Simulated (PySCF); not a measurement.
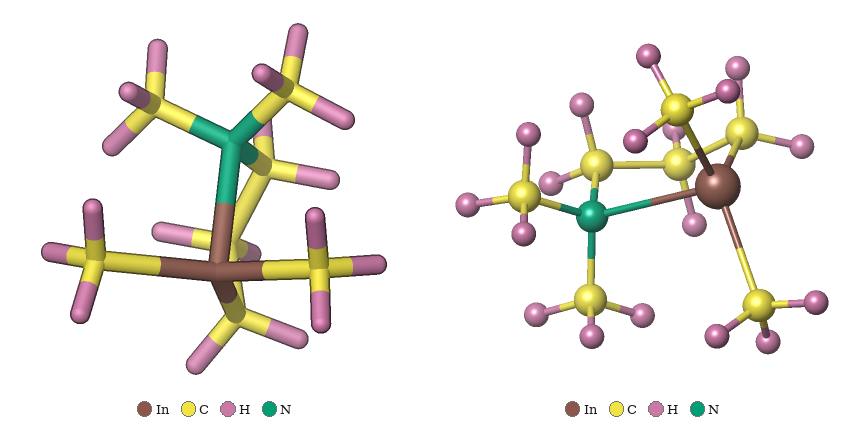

The picture comes from a calculation with PySCF.

The same structure drawn twice, from different directions.

What does the picture show?

Formula C₇H₁₈InN. This geometry has C1 symmetry. Coordination, clear cases only: 7 C tetrahedral; 1 N tetrahedral.

Time and hardware: the PBE0-D3(BJ)/def2-SVP geometry optimisation behind this took 2 min (wall time) on 2 threads of Intel Xeon 6975P-C. Shared host.
